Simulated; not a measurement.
# Surface bands of AlP(110)

A slab of AlP (space group F4̄3m) with (110) faces, 7 atomic planes thick (a = 3.863 Å and b = 5.463 Å in the plane). Left: states weighed by their share in the top layers of the slab and the vacuum above. Right: by their share in a slice in the middle. Calculated with the PBEsol functional (a plane-wave cutoff of 420 eV and 8 × 6 × 1 k-points). Zero is the highest filled state on the path.

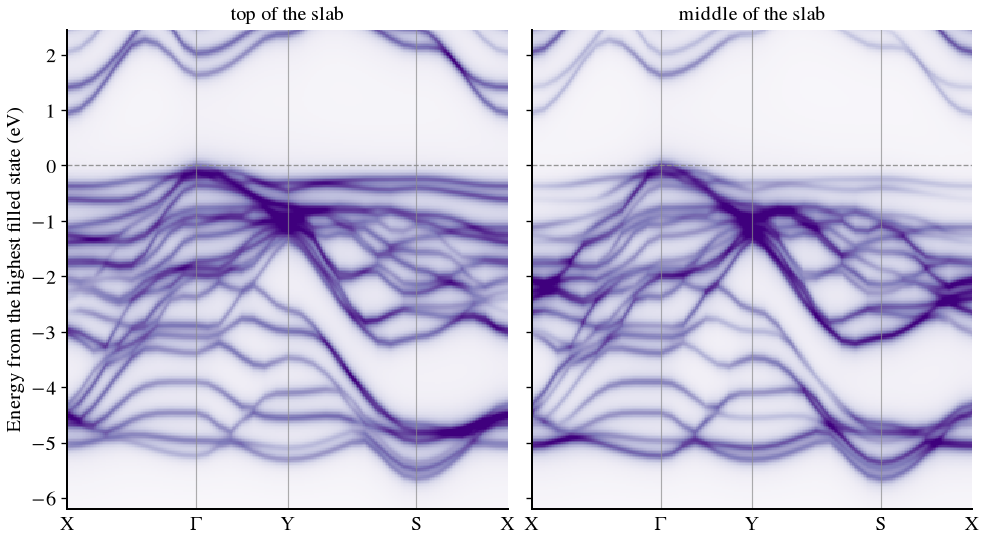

**Which states would you call surface states, and how can you tell?** Those with their weight in the outer layers and next to none in the middle, such as the level at −0.61 eV at X. With only 7 planes, though, a film level with a node in the middle can look much the same.

**Why are there so many separate lines?** The slab is 7 atomic planes thick, so each bulk band appears as a bundle of standing waves across the film.

Levels at the labelled points that keep to the outer layers:

```
point  energy (eV)  weight in the two outer regions (%)  weight in the middle region (%)
    X        −0.61                                   93                                7
    X        −2.95                                   90                               10
    X        −1.39                                   90                               10
```

For comparison, half of all levels shown have more than 59 % of their weight in the outer regions and more than 41 % in the middle one. In a film of 7 planes other surface states can reach the middle too and so miss this list.

For this picture levels are drawn 140 meV wide (full width at half height), and joined by number between the computed points, so a crossing can look like a narrow gap; dark means much weight. Each panel has its own colour scale. Spin–orbit coupling is left out.

Run time: 32 s on 4 threads of Intel Xeon Platinum 8488C (Sapphire Rapids), shared host (SCF, states at listed k-points and DOS, PBEsol, AlP, 14 atoms, k-mesh 8×6×1, cutoff 420 eV).
